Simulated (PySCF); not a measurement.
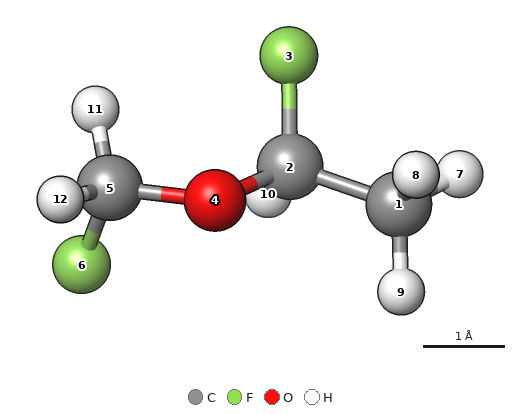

Figure 1. The structure (ball-and-stick view, seen at a tilt; atoms are numbered from 1 in the order of the input). Bond lengths as drawn: C–C 1.50 Å, C–F 1.38 to 1.39 Å, C–H 1.09 to 1.10 Å and C–O 1.38 to 1.39 Å.

**Calculation of the molecule and its ions of C3H6F2O**

System: C3H6F2O.
Method: ADC(3)/6-31++G**, RHF, sfX2C (PySCF 2.14.0).

The geometry comes from this level: PBE0-D4/def2-TZVP.

### Input file (calc.py)
```python
# CC(F)OCF
from pyscf import gto, scf, adc

system = gto.M(
    atom='''
C     -1.648600    -0.722900     0.053800
C     -0.203900    -0.422200     0.307800
F      0.011000    -0.294300     1.670100
O      0.120400     0.779800    -0.309600
C      1.468200     1.062600    -0.357400
F      2.087800     0.292900    -1.316800
H     -1.936500    -1.631200     0.582900
H     -2.260400     0.109400     0.404400
H     -1.814700    -0.862400    -1.014800
H      0.465500    -1.221100    -0.029500
H      1.963900     0.855100     0.595600
H      1.565600     2.109100    -0.646800
''',
    basis='6-31++g**',
    verbose=4,
    max_memory=1860,
    spin=0,
)

hf = scf.RHF(system)
hf = hf.sfx2c1e()
hf.kernel()

myadc = adc.ADC(hf, frozen=6)
myadc.method = 'adc(3)'

myadc.method_type = 'ip'
e, vec, osc, x = myadc.kernel(nroots=3)
myadc.analyze()
roots = e * 27.211386
print('root  energy (eV)  strength')
for i, (w, f) in enumerate(zip(roots, osc), 1):
    print('%3d %10.4f %10.5f' % (i, w, f))
```

Machine: 1 thread of Intel Xeon @ 2.50GHz (Skylake/Cascade Lake), 189 GiB of memory available, shared host.

Launched with:
```bash
OMP_NUM_THREADS=1 python calc.py
```

### What the program printed
```
PySCF version 2.14.0

[INPUT] num. atoms = 12
[INPUT] num. electrons = 50
[INPUT] charge = 0
[INPUT] spin (= nelec alpha-beta = 2S) = 0
[INPUT] symmetry False subgroup None
[INPUT] Mole.unit = angstrom
[INPUT] Symbol           X                Y                Z      unit          X                Y                Z       unit  Magmom
[INPUT]  1 C     -1.648600000000  -0.722900000000   0.053800000000 AA   -3.115402488958  -1.366083015448   0.101667265502 Bohr   0.0
[INPUT]  2 C     -0.203900000000  -0.422200000000   0.307800000000 AA   -0.385315156799  -0.797842369791   0.581657701141 Bohr   0.0
[INPUT]  3 F      0.011000000000  -0.294300000000   1.670100000000 AA    0.020786987370  -0.556146398459   3.156031600636 Bohr   0.0
[INPUT]  4 O      0.120400000000   0.779800000000  -0.309600000000 AA    0.227523025398   1.473608431936  -0.585059208165 Bohr   0.0
[INPUT]  5 C      1.468200000000   1.062600000000  -0.357400000000 AA    2.774495896086   2.008022979963  -0.675388116920 Bohr   0.0
[INPUT]  6 F      2.087800000000   0.292900000000  -1.316800000000 AA    3.945370202867   0.553500781885  -2.488391360827 Bohr   0.0
[INPUT]  7 H     -1.936500000000  -1.631200000000   0.582900000000 AA   -3.659454640220  -3.082521254391   1.101521358009 Bohr   0.0
[INPUT]  8 H     -2.260400000000   0.109400000000   0.404400000000 AA   -4.271536931967   0.206736038027   0.764205244774 Bohr   0.0
[INPUT]  9 H     -1.814700000000  -0.862400000000  -1.014800000000 AA   -3.429285998248  -1.629699809825  -1.917694071209 Bohr   0.0
[INPUT] 10 H      0.465500000000  -1.221100000000  -0.029500000000 AA    0.879667510985  -2.307544570706  -0.055746920675 Bohr   0.0
[INPUT] 11 H      1.963900000000   0.855100000000   0.595600000000 AA    3.711233136033   1.615904809116   1.125520879791 Bohr   0.0
[INPUT] 12 H      1.565600000000   2.109100000000  -0.646800000000 AA    2.958555220619   3.985621369320  -1.222274857369 Bohr   0.0

nuclear repulsion = 264.246525405559
number of shells = 72
number of NR pGTOs = 234
number of NR cGTOs = 144
basis = 6-31++g**
ecp = {}

******** <class 'pyscf.x2c.sfx2c1e.sfX2C1eRHF'> ********
method = sfX2C1eRHF
initial guess = minao
damping factor = 0
level_shift factor = 0
DIIS = <class 'pyscf.scf.diis.CDIIS'>
diis_start_cycle = 1
diis_space = 8
diis_damp = 0
SCF conv_tol = 1e-09
SCF conv_tol_grad = None
SCF max_cycles = 50
direct_scf = True
direct_scf_tol = 1e-13

******** <class 'pyscf.x2c.sfx2c1e.SpinFreeX2CHelper'> ********
approx = 1e
xuncontract = 1
Set gradient conv threshold to 3.16228e-05
Initial guess from minao.
init E= -391.991003511573
  HOMO = -0.352356664027424  LUMO = 0.0384998868209419  gap/eV = 10.63575
cycle= 1 E= -390.95271338678  delta_E= 1.04  |g|= 0.829  |ddm|= 2.95
  HOMO = -0.508418906001724  LUMO = 0.0402493205146692  gap/eV = 14.93002
cycle= 2 E= -391.07191951891  delta_E= -0.119  |g|= 0.457  |ddm|= 0.988
  HOMO = -0.501641693147127  LUMO = 0.0434578691504952  gap/eV = 14.83291
cycle= 3 E= -391.107917800597  delta_E= -0.036  |g|= 0.0647  |ddm|= 0.329
  HOMO = -0.494434646655716  LUMO = 0.044261580200907  gap/eV = 14.65867
cycle= 4 E= -391.109217089319  delta_E= -0.0013  |g|= 0.0192  |ddm|= 0.119
  HOMO = -0.498051509755618  LUMO = 0.0442807132411041  gap/eV = 14.75761
cycle= 5 E= -391.109330118934  delta_E= -0.000113  |g|= 0.00422  |ddm|= 0.0328
  HOMO = -0.498207524456141  LUMO = 0.0442684864370979  gap/eV = 14.76152
cycle= 6 E= -391.109338317743  delta_E= -8.2e-06  |g|= 0.00187  |ddm|= 0.00903
  HOMO = -0.497961184653804  LUMO = 0.0442809074458008  gap/eV = 14.75516
cycle= 7 E= -391.109339459285  delta_E= -1.14e-06  |g|= 0.000501  |ddm|= 0.00277
  HOMO = -0.498010979874164  LUMO = 0.0442855827885174  gap/eV = 14.75664
cycle= 8 E= -391.109339583555  delta_E= -1.24e-07  |g|= 0.000102  |ddm|= 0.00109
  HOMO = -0.49799840057184  LUMO = 0.0442857600048616  gap/eV = 14.75630
cycle= 9 E= -391.109339589264  delta_E= -5.71e-09  |g|= 2.97e-05  |ddm|= 0.000257
  HOMO = -0.497998342652494  LUMO = 0.0442858879444183  gap/eV = 14.75631
cycle= 10 E= -391.109339589584  delta_E= -3.2e-10  |g|= 6.88e-06  |ddm|= 5.15e-05
  HOMO = -0.497998338414359  LUMO = 0.0442858953004643  gap/eV = 14.75631
```

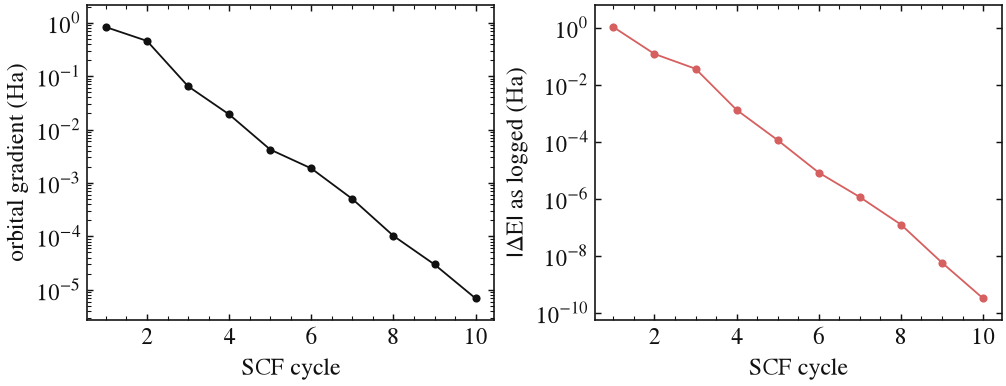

Figure 2. Convergence of the self-consistent field: orbital gradient and size of the energy change against the SCF cycle. The residual falls at every step.

```
Extra cycle  E= -391.109339589604  delta_E= -2.03e-11  |g|= 3.22e-06  |ddm|= 1.64e-05
converged SCF energy = -391.109339589604

******** <class 'pyscf.adc.radc.RADC'> ********
******** ADC Orbital Information ********
Number of Frozen Occupied Orbitals: 6
Number of Frozen Virtual Orbitals: 0
Number of Active Occupied Orbitals: 19
Number of Active Virtual Orbitals: 119
*****************************************
Reference correlation energy (doubles): -0.97435712
MP3 correlation energy of reference state (a.u.) = -0.97435712

******** <class 'pyscf.adc.radc_ip.RADCIP'> ********
max_space = 12
max_cycle = 50
conv_tol = 1e-08

*************************************************************
        ADC calculation summary (doublet states only)
*************************************************************
adc(3) root 0  |  Energy (Eh) =   0.4510280595  |  Energy (eV) =  12.27309863  |  Spec. factor = 1.81348669  |  conv = True
adc(3) root 1  |  Energy (Eh) =   0.4571090743  |  Energy (eV) =  12.43857147  |  Spec. factor = 1.82000760  |  conv = True
adc(3) root 2  |  Energy (Eh) =   0.4919137219  |  Energy (eV) =  13.38565417  |  Spec. factor = 1.82330010  |  conv = True

*************************************************************
           Eigenvector analysis summary
*************************************************************
Number of occupied orbitals = 19
Number of virtual orbitals =  119
Print eigenvector elements > 0.100000

adc(3) | root 0 | Energy (eV) =  12.27309863 | norm(1h)  = 0.9228 | norm(2h1p) = 0.0772

1h block:
     i     U(i)
------------------
    19    0.7163
    18    0.6256
    16   -0.1009
***************************************************************************************

adc(3) | root 1 | Energy (eV) =  12.43857147 | norm(1h)  = 0.9267 | norm(2h1p) = 0.0733

1h block:
     i     U(i)
------------------
    18   -0.7090
    19    0.6392
    17    0.1101
***************************************************************************************

adc(3) | root 2 | Energy (eV) =  13.38565417 | norm(1h)  = 0.9292 | norm(2h1p) = 0.0708

1h block:
     i     U(i)
------------------
    17   -0.9443
    18   -0.1349
    15    0.1176
***************************************************************************************

*************************************************************
            Spectroscopic factors analysis summary
*************************************************************
Print spectroscopic factors > 1.000000E-01

adc(3) | root 0 | Energy (eV) =  12.27309863

     HF MO     Spec. Contribution     Orbital symmetry
-----------------------------------------------------------
      19          1.00659655                A
      18          0.76873603                A

Partial spec. factor sum = 1.77533257
***********************************************************

adc(3) | root 1 | Energy (eV) =  12.43857147

     HF MO     Spec. Contribution     Orbital symmetry
-----------------------------------------------------------
      18          0.98704565                A
      19          0.80121795                A

Partial spec. factor sum = 1.78826360
***********************************************************

adc(3) | root 2 | Energy (eV) =  13.38565417

     HF MO     Spec. Contribution     Orbital symmetry
-----------------------------------------------------------
      17          1.74828068                A

Partial spec. factor sum = 1.74828068
***********************************************************

root  energy (eV)  strength
  1    12.2731    1.81349
  2    12.4386    1.82001
  3    13.3857    1.82330
```

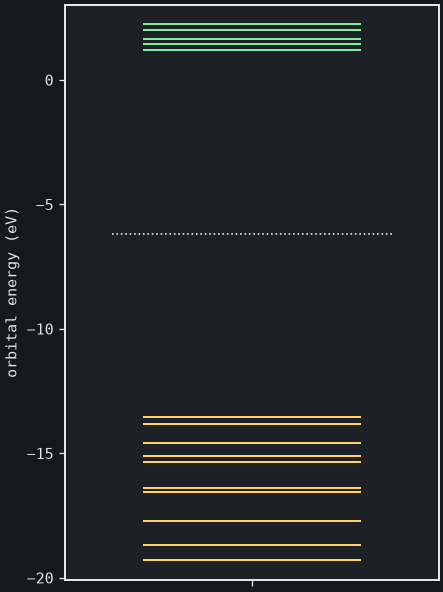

Figure 3. Orbital energies near the frontier (SCF reference); the dotted line parts filled from empty levels, and levels within 0.02 eV of each other stand side by side. Highest filled −13.55 eV, lowest empty 1.21 eV, 14.76 eV apart.

### Summary

| quantity | value |
| --- | --- |
| outcome | converged |
| SCF energy | −391.109340 hartree |
| correlation energy | −0.974357 hartree |
| basis functions | 144 |
| HOMO of the SCF reference | −13.55 eV |
| LUMO of the SCF reference | 1.21 eV |
| ionisation energy | 12.27, 12.44, 13.39 eV |
| wall time | 16 min |
| peak memory | 1.7 GiB |
